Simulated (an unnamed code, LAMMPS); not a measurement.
# Glassy 39BaO-61TiO2 (mol %) (94 atoms): where an added charge goes, part 2 of 4

Aim: add and remove one electron in glassy 39BaO-61TiO2 (mol %) (94 atoms), with atoms held and relaxed, and read trapping energy and localisation.

unnamed code; Kohn-Sham DFT, PBE, PAW (set soft_1), plane waves.

The cell: 14 Ba, 22 Ti and 58 O. The quench rate of 50 K/ps is orders of magnitude faster than experiment. The starting topology of bonds comes from the classical model. Only the Γ point is sampled, in a cell whose shortest periodic width is 11 Å. No spin–orbit coupling is included.

So far. Step 2 (Single point at the start): The r.m.s. force at the start is 0.72 eV/Å. Step 3 (Relaxation): The relaxation converged after 37 steps, 6.80 eV below its start, with a largest force component of 0.034 eV/Å.

### 4. Single point at the relaxed geometry

The electronic structure is read at the final geometry, in a run of its own.

input.yaml

```yaml
crystal:
  lattice:
    - [11.33512, 0.0, 0.0]
    - [0.0, 11.33512, 0.0]
    - [0.0, 0.0, 11.33512]
  atoms:
    - { symbol: Ba, position: [0.67637, 0.90116, 0.90556] }
    - { symbol: Ba, position: [0.72399, 0.17302, 0.12992] }
    - { symbol: Ba, position: [0.17921, 0.14537, 0.25047] }
    - { symbol: Ba, position: [0.00503, 0.6584, 0.24724] }
    - { symbol: Ba, position: [0.25353, 0.72321, 0.83664] }
    - { symbol: Ba, position: [0.13932, 0.19649, 0.63135] }
    [... 82 atom lines left out ...]
    - { symbol: O, position: [0.3285, 0.7955, 0.05473] }
    - { symbol: O, position: [0.31824, 0.20035, 0.06321] }
    - { symbol: O, position: [0.02247, 0.41364, 0.24817] }
    - { symbol: O, position: [0.56513, 0.73947, 0.58147] }
    - { symbol: O, position: [0.09138, 0.90871, 0.67583] }
    - { symbol: O, position: [0.94202, 0.05688, 0.19108] }
kpoints:
  mp_grid: { grid: [1, 1, 1] }
hamiltonian:
  xc: pbe
  pseudopotentials: { kind: paw, paw: { folder: soft_1 } }
scf:
  occupations: { method: fermi_dirac, width: 0.025 }
output:
  forces: true
  stress: true
  populations: true
  dos:
    method: { smearing: { sigma: 0.15 } }
    de: 0.1
    projected: { site_lists: { Ba: [Ba], O: [O], Ti: [Ti] } }
  eigenvalues: true
  write_density: true
  write_potential: true
  volumetric_format: npy
```

Started as:

```sh
$ dft run input.yaml --threads 4 --pin off --max-ram 8192MiB --backend cpu --events-out ev --progress --plain --runs-dir out
```

Numbers of over 12 decimals in the logs are rounded to 6 here.

What it wrote:

```text
[...]
Crystal: 94 atoms, lattice volume = 1456.392 Å³
Basis set: ecut = 420 eV, 28425 PW (Γ), exchange–correlation on 160×160×160 points (8 copies of the dense FFT grid, shifted against one another)
Bands: 470, of which v1, the nominal top of the filled ones, is band 376 counted from 1 (375 counted from 0)
Symmetry: 1 space group operations
[...]
k-points: 1
[...]
SCF iter   1: F=—  HF=-171359.674346 eV  |F-HF|=—  |Δ(HF+E_count)|=         —  Δρ=5.00e-2  dr2=9.37e1  ethr=3.10e-3  ⟨swp⟩=7.0  Hψ=1998  notcnv=0  defer=34
[...]
SCF iter  12: F=-171339.451227 eV  HF=-171339.451227 eV  |F-HF|=3.20e-9  |Δ(HF+E_count)|=   1.17e-7  Δρ=1.29e-6  dr2=2.68e-8  ethr=1.33e-11  ⟨swp⟩=19.0  Hψ=3960  notcnv=0
SCF 1 converged in 12 iterations: F = -171339.451227 eV  dr2 = 2.68e-8
[...]
SCF converged after 12 iterations
Free energy (F): -171339.451227 eV
[...]
Internal energy: -171339.451227 eV  (E = F + TS)
E sigma→0 (E₀):  -171339.451227 eV
Fermi energy:    8.337668 eV
[...]
--- Forces (eV/Å), atoms counted from 1 ---
  atom   1  Ba    -0.00492333     0.00280610     0.00504649
  atom   2  Ba     0.00273653     0.00608997     0.00079629
  atom   3  Ba    -0.00577168     0.00180254     0.00462009
  atom   4  Ba    -0.01415547     0.00034749    -0.01144526
  atom   5  Ba     0.01182422     0.01454717    -0.00686191
  atom   6  Ba     0.01319304    -0.01697373    -0.00125150
  atom   7  Ba    -0.00921836     0.00000957     0.00944266
  atom   8  Ba    -0.00026862    -0.00956639    -0.01437757
  atom   9  Ba     0.01545353    -0.02164561    -0.01471610
  atom  10  Ba     0.01322405    -0.00834020    -0.00627057
  atom  11  Ba     0.01301497     0.00796458     0.00615640
  atom  12  Ba    -0.00731331     0.00770995     0.00202499
  atom  13  Ba    -0.01589115    -0.01109481    -0.00359725
  atom  14  Ba     0.00219771     0.01382878     0.00696196
[...]
atom  93  O     -0.00271421    -0.00256113    -0.02550651
  atom  94  O     -0.00794343    -0.00026401    -0.00996049
  max |Σ_I F_I| component: 5.23e-5 eV/Å
--- Stress (GPa, compression-positive) ---
        0.843435      -0.176138      -0.924500
       -0.176138       0.532753      -0.211220
       -0.924500      -0.211220       0.116536
  P = ⅓ Tr σ = 0.4976 GPa (4.976 kbar)
--- Band table (eV) ---
[...]
--- Löwdin populations: 94 sites ---
  site symbol       q [e]
     0     Ba      8.2271
     1     Ba      8.2201
     2     Ba      8.2056
[...]
93      O      6.8225
  spilling = 0.007275 (of n_electrons = 752.000000)
```

The job ended after 34 s (4 threads of Arm Neoverse V2, shared host; peak memory 2.3 GiB; 2.2 min of CPU time).

Numbers from this run:

| Property | Result |
| --- | --- |
| free energy | -171339.4512 eV |
| free energy per atom | -1822.7601 eV/atom |
| SCF cycles | 12 |
| pressure | 0.4976 GPa |
| r.m.s. force component | 0.01054 eV/Å |
| longest force | 0.04027 eV/Å |
| Fermi energy | 8.338 eV |
| gap (highest filled to lowest empty level) | 2.39 eV |
| spilling of the projection | 0.007275 |

Löwdin charges by element (they lack the spilled electrons, 0.058 e an atom on average):

```tsv
element	coordination	atoms	mean charge (e)	spread	least	most
Ba	all	14	1.79	0.0071	1.77	1.80
O	all	58	-0.824	0.0776	-1.06	-0.615
Ti	all	22	1.28	0.0418	1.21	1.37
```

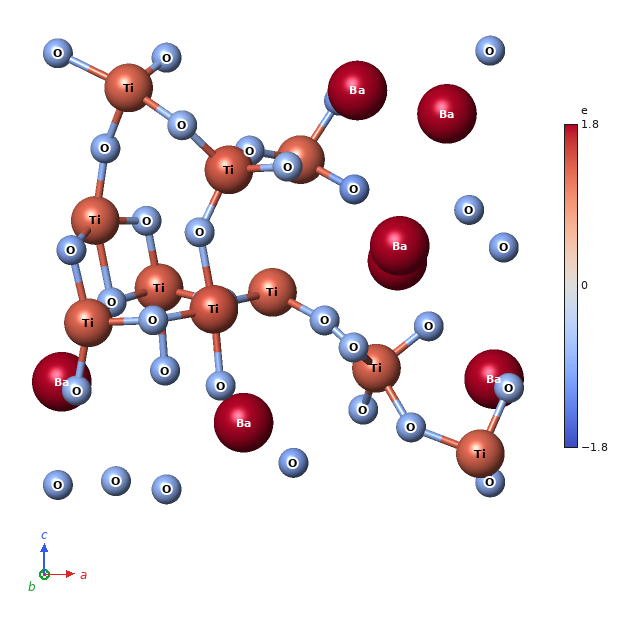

Atoms coloured by Löwdin charge. Drawn is a slice 4 Å thick, seen along the normal of the ac plane. Bonds to atoms that aren't drawn are left out.

States in the cell by windows of 1 eV, zero at the Fermi level; the larger projections on atomic orbitals stand beside the total:

```tsv
from (eV)	to (eV)	total	O p	Ti d	Ba p
-14	-13	0.1	0.0	0.0	0.1
-13	-12	36.2	1.4	0.2	33.7
-12	-11	47.7	1.7	0.3	44.4
-11	-6	0.0	0.0	0.0	0.0
-6	-5	43.9	31.3	9.9	0.2
-5	-4	97.6	73.4	18.9	1.0
-4	-3	95.4	78.4	11.4	1.1
-3	-2	90.3	82.0	4.7	0.9
-2	-1	20.8	19.3	0.7	0.2
-1	0	0.0	0.0	0.0	0.0
0	1	0.1	0.0	0.1	0.0
1	2	35.6	4.1	29.6	0.0
2	3	77.0	12.6	56.4	0.1
```

Between -26 and -14 eV lie 116 more states.

The stored curve holds about 548 of the 752 electrons; the rest, give or take the few that broadening carries across the Fermi level, lie in deeper levels below its range.

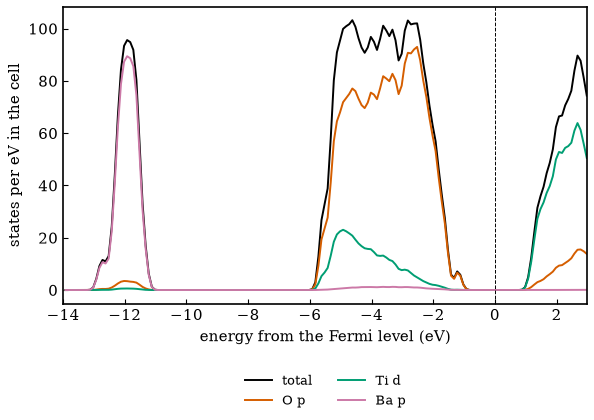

Total and projected density of states, with the broadening of the input.

The levels nearest the highest filled one (over half full), pooled over k-points and spins:

```tsv
level less the highest filled one (eV)	occupation
-0.606	2
-0.540	2
-0.481	2
-0.445	2
-0.364	2
0	2
2.39	0
2.52	0
2.58	0
2.61	0
2.66	0
2.75	0
```

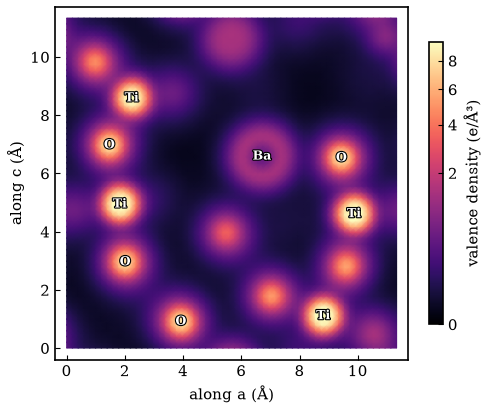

Valence density in the ac plane at fractional y = 0.386, with atoms of Ba and Ti and O within 0.2 Å of it. It is the smooth field of the valence electrons, not physical close to the nuclei. The map starts off the cell's origin, so that atoms lie inside it. The colour scale is stretched toward low values.

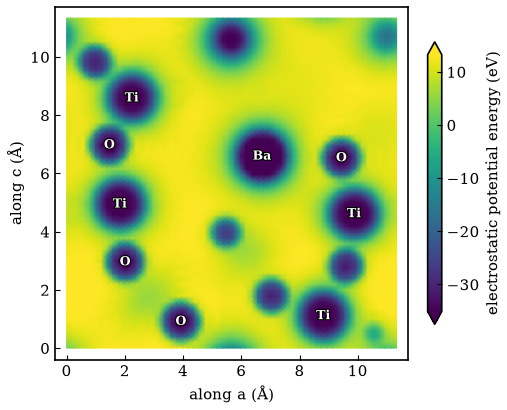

Electrostatic potential energy in the ac plane at fractional y = 0.386, with atoms of Ba and Ti and O within 0.2 Å of it. With pseudopotentials it is smooth inside the atoms' cores, unlike the true potential. The map starts off the cell's origin, so that atoms lie inside it.

Between filled and empty levels lie 2.39 eV (at Γ alone); a semilocal functional tends to put such gaps too low. In a disordered cell it changes from sample to sample, and tail or defect levels can set it. Mean Löwdin charges: Ba +1.79, O -0.82, Ti +1.28 e (they miss 0.73 % of the electrons, so they add up to more than the cell's charge). The largest share in the top eV of filled states is O p (95 % of the projected weight), and in the lowest eV of empty states Ti d (85 % of the projected weight).

### 5. An extra electron, atoms held

The electron count changes by one with the atoms held: a vertical process, on a uniform background, with spin and a narrow Fermi–Dirac smearing. Its energy against the neutral cell hangs on the program's zero of potential.

input.yaml

```yaml
crystal:
  lattice:
    - [11.33512, 0.0, 0.0]
    - [0.0, 11.33512, 0.0]
    - [0.0, 0.0, 11.33512]
  atoms:
    [... the 94 atom lines of step 4 ...]
total_charge: -1
kpoints:
  mp_grid: { grid: [1, 1, 1] }
hamiltonian:
  xc: pbe
  pseudopotentials: { kind: paw, paw: { folder: soft_1 } }
scf:
  occupations: { method: fermi_dirac, width: 0.01 }
  lower_state_search: "off"
output:
  forces: true
  stress: true
  populations: true
  dos:
    method: { smearing: { sigma: 0.1 } }
    de: 0.1
    projected: { site_lists: { Ba: [Ba], O: [O], Ti: [Ti] } }
  eigenvalues: true
  write_density: true
  write_potential: true
  volumetric_format: npy
magnetization:
  spin_polarized: true
  initial_magnetization: 1
```

What it wrote:

```text
[...]
Crystal: 94 atoms, lattice volume = 1456.392 Å³
Basis set: ecut = 420 eV, 28425 PW (Γ), exchange–correlation on 160×160×160 points (8 copies of the dense FFT grid, shifted against one another)
Bands: 471, of which v1, the nominal top of the filled ones, is band 377 counted from 1 (376 counted from 0)
Symmetry: 1 space group operations
[...]
k-points: 1
[...]
Starting moments: Σ|m| = 1 μB on 94 of 94 sites
[...]
SCF iter   1: F=—  HF=-171351.622962 eV  |F-HF|=—  |Δ(HF+E_count)|=         —  Δρ=2.59e-2 (↑2.59e-2 ↓2.52e-2)  dr2=1.08e2  dr2_m=5.93e-2  M=1.000 μB ∫|m|=1.068 μB  β_m=1.00  ethr=3.10e-3  ⟨swp⟩=8.0  Hψ=4000  notcnv=0  defer=78
[...]
spin=Collinear: Resta preconditioning applied to the charge; magnetization (m = ρ↑ − ρ↓) channel mixes plain (no charge-response kernel on spin).
SCF iter   2: F=—  HF=-171339.787451 eV  |F-HF|=—  |Δ(HF+E_count)|=         —  Δρ=1.74e-2 (↑1.74e-2 ↓1.74e-2)  dr2=4.92e1  dr2_m=4.82e-3  M=1.000 μB ∫|m|=1.081 μB  β_m=0.30  ethr=3.10e-3  ⟨swp⟩=3.0  Hψ=1593  notcnv=0  defer=174
[...]
SCF iter  12: F=—  HF=-171329.727071 eV  |F-HF|=—  |Δ(HF+E_count)|=   1.15e-2  Δρ=1.51e-3 (↑1.51e-3 ↓9.36e-4)  dr2=1.68e-1  dr2_m=4.00e-3  M=0.999 μB ∫|m|=1.176 μB  β_m=0.30  ethr=5.90e-5  ⟨swp⟩=5.0  Hψ=1009  notcnv=0  defer=150
[...]
spin-set hold released at iteration 12 (site moments contracting): the magnetisation degrees of freedom join the quasi-Newton model from the next iteration; the mixer history was flushed
SCF iter  13: F=—  HF=-171329.776099 eV  |F-HF|=—  |Δ(HF+E_count)|=   4.90e-2  Δρ=6.58e-3 (↑6.58e-3 ↓5.88e-4)  dr2=1.36e0  dr2_m=1.57e-1  M=1.000 μB ∫|m|=1.232 μB  β_m=0.10  ethr=2.23e-5  ⟨swp⟩=6.0  Hψ=1801  notcnv=0  defer=150  recentre
SCF iter  14: F=—  HF=-171329.725600 eV  |F-HF|=—  |Δ(HF+E_count)|=   5.05e-2  Δρ=7.98e-4 (↑6.99e-4 ↓7.98e-4)  dr2=6.41e-3  dr2_m=6.34e-3  M=1.000 μB ∫|m|=1.184 μB  β_m=0.26  ethr=2.23e-5  ⟨swp⟩=8.0  Hψ=1663  notcnv=0  defer=150
[...]
SCF iter  29: F=—  HF=-171329.736005 eV  |F-HF|=—  |Δ(HF+E_count)|=   5.18e-9  Δρ=1.70e-6 (↑1.70e-6 ↓4.15e-7)  dr2=1.19e-7  dr2_m=8.08e-9  M=1.000 μB ∫|m|=1.243 μB  β_m=0.35  ethr=3.12e-11  ⟨swp⟩=1.5  Hψ=794  notcnv=0  defer=150
SCF iter  30: F=-171329.736005 eV  HF=-171329.736005 eV  |F-HF|=2.74e-9  |Δ(HF+E_count)|=   1.63e-9  Δρ=3.83e-7 (↑3.83e-7 ↓2.16e-7)  dr2=5.30e-9  dr2_m=4.24e-10  M=1.000 μB ∫|m|=1.243 μB  ethr=1.33e-11  ⟨swp⟩=17.0  Hψ=6400  notcnv=0
SCF 1 converged in 30 iterations: F = -171329.736005 eV  dr2 = 5.30e-9
[...]
SCF converged after 30 iterations
Magnetization: 0.9999 μB (376.9999 up, 376.0001 down)
Absolute magnetization: 1.2413 μB (∫|ρ↑−ρ↓|, with the PAW one-centre terms)
[...]
Per-site moments (μB) at R_I (Å): [(0.000292008, 1.062051), (4.948035772953655e-5, 1.067178), (0.00052187, 1.099480), (0.000377048, 1.128327), (1.1937150436970187e-5, 1.090019), [...]
Free energy (F): -171329.736005 eV
[...]
Internal energy: -171329.726014 eV  (E = F + TS)
E sigma→0 (E₀):  -171329.731010 eV
Entropy (-TS):   -0.009991 eV (-0.106 meV/atom)
Fermi energy:    9.830098 eV
[...]
Σ components = -171329.736005   (vs F -171329.736005, Δ=0.00e0)
--- Forces (eV/Å), atoms counted from 1 ---
  atom   1  Ba     0.09240893     0.04773763     0.09555131
  atom   2  Ba     0.04592516    -0.03088086     0.02157692
  atom   3  Ba    -0.01423632    -0.03101053    -0.10631603
  atom   4  Ba     0.05776714     0.08715189    -0.04209693
[...]
atom  94  O     -0.13090155     0.17556674     0.28449715
  max |Σ_I F_I| component: 1.56e-5 eV/Å
--- Stress (GPa, compression-positive) ---
        0.583980      -0.189016      -0.874623
       -0.189016       0.381876      -0.179161
       -0.874623      -0.179161      -0.036022
  P = ⅓ Tr σ = 0.3099 GPa (3.099 kbar)
--- Band table (eV) ---
[...]
--- Löwdin populations: 94 sites ---
  site symbol       q [e]    m [muB]
     0     Ba      8.2298     0.0001
     1     Ba      8.2225     0.0000
     2     Ba      8.2088     0.0012
[...]
93      O      6.8290    -0.0035
  spilling = 0.007412 (of n_electrons = 753.000000)
```

Wall time 1.8 min (4 threads); peak memory 3.7 GiB; 6.9 min of CPU time.

An extra electron, atoms held: the energy stands 9.72 eV above that of the reference, with a moment of 1.00 μB.

The levels nearest the highest filled one (over half full), pooled over k-points and spins:

```tsv
level less the highest filled one (eV)	occupation
-3.09	1
-2.78	1
-2.78	1
0	0.816
0.0305	0.173
0.0599	0.011
0.113	0
0.136	0
```

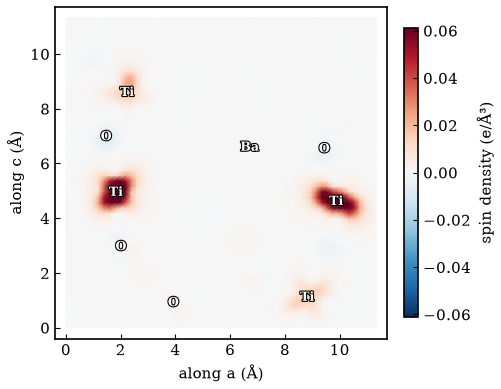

Spin density in the ac plane at fractional y = 0.386, with atoms of Ba and Ti and O within 0.2 Å of it. The map starts off the cell's origin, so that atoms lie inside it.

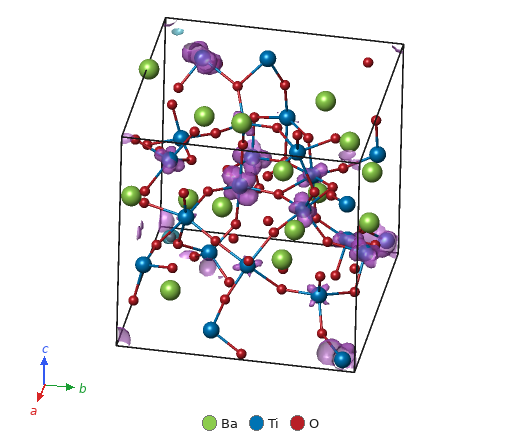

Surfaces of spin density = ±0.016 e/Å³, which hold about 50 % of the integral of its size. The two colours are the two signs.

### 6. An extra electron, atoms relaxed

The atoms now respond to the charge; the energy gained comes from screening by the atoms, from trapping if the charge localises, and from any strain left in the reference.

input.yaml, the sections that differ from step 5:

```yaml
output:
  forces: true
relax:
  f_tol: 0.05
  max_steps: 90
# crystal, total_charge, kpoints, hamiltonian, scf, magnetization: as in step 5
```

What it wrote:

```text
[...]
Crystal: 94 atoms, lattice volume = 1456.392 Å³
Basis set: ecut = 420 eV, 28425 PW (Γ), exchange–correlation on 160×160×160 points (8 copies of the dense FFT grid, shifted against one another)
Bands: 471, of which v1, the nominal top of the filled ones, is band 377 counted from 1 (376 counted from 0)
Symmetry: 1 space group operations
[...]
k-points: 1
[...]
Starting moments: Σ|m| = 1 μB on 94 of 94 sites
[...]
SCF iter   1: F=—  HF=-171351.622961 eV  |F-HF|=—  |Δ(HF+E_count)|=         —  Δρ=2.59e-2 (↑2.59e-2 ↓2.52e-2)  dr2=1.08e2  dr2_m=5.93e-2  M=1.000 μB ∫|m|=1.068 μB  β_m=1.00  ethr=3.10e-3  ⟨swp⟩=8.0  Hψ=4000  notcnv=0  defer=78
[...]
SCF iter  25: F=-171329.736001 eV  HF=-171329.736005 eV  |F-HF|=3.79e-6  |Δ(HF+E_count)|=   1.42e-8  Δρ=1.16e-5 (↑1.16e-5 ↓1.58e-6)  dr2=4.55e-6  dr2_m=4.54e-7  M=1.000 μB ∫|m|=1.243 μB  ethr=1.22e-9  ⟨swp⟩=1.0  Hψ=1799  notcnv=0
SCF 1 converged in 25 iterations: F = -171329.736001 eV  dr2 = 4.55e-6
[...]
relax step   1: F+E_penalty+E_count = -171329.73600136 eV  Δ(F+E_penalty+E_count) = +0.000e0 eV  max|allowed force component| = 5.505e-1 eV/Å  Δτ_max = 0.0000 Å  (25 SCF iters, dr2 threshold 6.25e-5 eV, accepted)
[... from here on, the SCF cycles and remarks between the steps are left out ...]
relax step   2: F+E_penalty+E_count = -171329.70297811 eV  Δ(F+E_penalty+E_count) = +3.302e-2 eV  max|allowed force component| = 6.012e-1 eV/Å  Δτ_max = 0.0946 Å  (14 SCF iters, dr2 threshold 1.89e-5 eV, rejected (line search))
relax step   3: F+E_penalty+E_count = -171329.81899570 eV  Δ(F+E_penalty+E_count) = -8.299e-2 eV  max|allowed force component| = 3.371e-1 eV/Å  Δτ_max = 0.0456 Å  (18 SCF iters, accepted)
relax step   4: F+E_penalty+E_count = -171329.85063841 eV  Δ(F+E_penalty+E_count) = -3.164e-2 eV  max|allowed force component| = 2.252e-1 eV/Å  Δτ_max = 0.1000 Å  (16 SCF iters, dr2 threshold 7.10e-6 eV, accepted)
relax step   5: F+E_penalty+E_count = -171329.86550767 eV  Δ(F+E_penalty+E_count) = -1.487e-2 eV  max|allowed force component| = 7.491e-2 eV/Å  Δτ_max = 0.0162 Å  (12 SCF iters, dr2 threshold 1.90e-5 eV, accepted)
relax step   6: F+E_penalty+E_count = -171329.87085663 eV  Δ(F+E_penalty+E_count) = -5.349e-3 eV  max|allowed force component| = 5.092e-2 eV/Å  Δτ_max = 0.0195 Å  (12 SCF iters, accepted)
relax step   7: F+E_penalty+E_count = -171329.87462309 eV  Δ(F+E_penalty+E_count) = -3.766e-3 eV  max|allowed force component| = 6.682e-2 eV/Å  Δτ_max = 0.0342 Å  (13 SCF iters, accepted)
relax step   8: F+E_penalty+E_count = -171329.83564092 eV  Δ(F+E_penalty+E_count) = +3.898e-2 eV  max|allowed force component| = 2.479e-1 eV/Å  Δτ_max = 0.2000 Å  (15 SCF iters, rejected (line search))
relax step   9: F+E_penalty+E_count = -171329.88164572 eV  Δ(F+E_penalty+E_count) = -7.023e-3 eV  max|allowed force component| = 4.059e-2 eV/Å  Δτ_max = 0.0734 Å  (17 SCF iters, accepted)
SCF converged after 17 iterations
Magnetization: 0.9960 μB (376.9980 up, 376.0020 down)
Absolute magnetization: 1.2167 μB (∫|ρ↑−ρ↓|, with the PAW one-centre terms)
[...]
Per-site moments (μB) at R_I (Å): [(0.000344168, 1.063281), (0.000122873, 1.063692), (0.00059881, 1.115703), (0.0006059, 1.129768), (-3.604920408187947e-5, 1.090861), [...]
Free energy (F): -171329.881646 eV
[...]
Internal energy: -171329.880374 eV  (E = F + TS)
E sigma→0 (E₀):  -171329.881010 eV
Entropy (-TS):   -0.001271 eV (-0.014 meV/atom)
Fermi energy:    9.695190 eV
[...]
--- Forces (eV/Å), atoms counted from 1 ---
  atom   1  Ba    -0.01575796     0.03667983    -0.00536562
  atom   2  Ba    -0.01058055    -0.00634647    -0.00586433
  atom   3  Ba     0.00081342    -0.00359996     0.00313294
  atom   4  Ba     0.01867375     0.01620104    -0.01068408
  atom   5  Ba    -0.01609610    -0.01211698     0.00657251
  atom   6  Ba    -0.00148025    -0.00581684     0.01175986
  atom   7  Ba     0.00998273     0.00977756     0.00055562
  atom   8  Ba    -0.00761116     0.00013175     0.02416314
  atom   9  Ba     0.01303592    -0.00111793    -0.00046544
  atom  10  Ba    -0.00186138    -0.01431135     0.01909882
  atom  11  Ba    -0.00668437    -0.00985998     0.00415175
  atom  12  Ba    -0.01283942     0.00883618    -0.00486573
  atom  13  Ba     0.02354976    -0.00217973    -0.01206510
  atom  14  Ba    -0.00502357     0.02683804    -0.00496500
[...]
atom  93  O      0.00718892    -0.00770052     0.00632731
  atom  94  O      0.01109068     0.00209089     0.00081295
  max |Σ_I F_I| component: 2.28e-5 eV/Å
--- Relaxed structure (9 steps of the walk, 7 accepted, 0 SCFs on fresh bases) ---
  F+E_penalty+E_count = -171329.88164572 eV   max|allowed force component| = 4.059e-2 eV/Å
  atoms:
    - { symbol: Ba, position: [0.677938, 0.903040, 0.908438] }
    - { symbol: Ba, position: [0.725613, 0.171654, 0.129578] }
    - { symbol: Ba, position: [0.179187, 0.142409, 0.247933] }
    - { symbol: Ba, position: [0.00587992, 0.662077, 0.244365] }
[...]
- { symbol: O, position: [0.939730, 0.055578, 0.190989] }
```

Wall time 7.6 min (4 threads); peak memory 3.7 GiB; 30 min of CPU time.

The relaxation converged after 9 steps, 0.146 eV below its start, with a largest force component of 0.041 eV/Å.

An extra electron, atoms relaxed: the energy stands 9.57 eV above that of the reference, with a moment of 1.00 μB.

[end of part 2 of 4]

[Logs are printed without paths, hosts, clocks, repeated set-up lines and the standing remarks that a program may print on its own settings, such as how far it seeks lower states.]

[Hosts, paths, dates, database ids (printed as entryN), source tags and the programs' standing remarks are cut or masked in the printed files.]
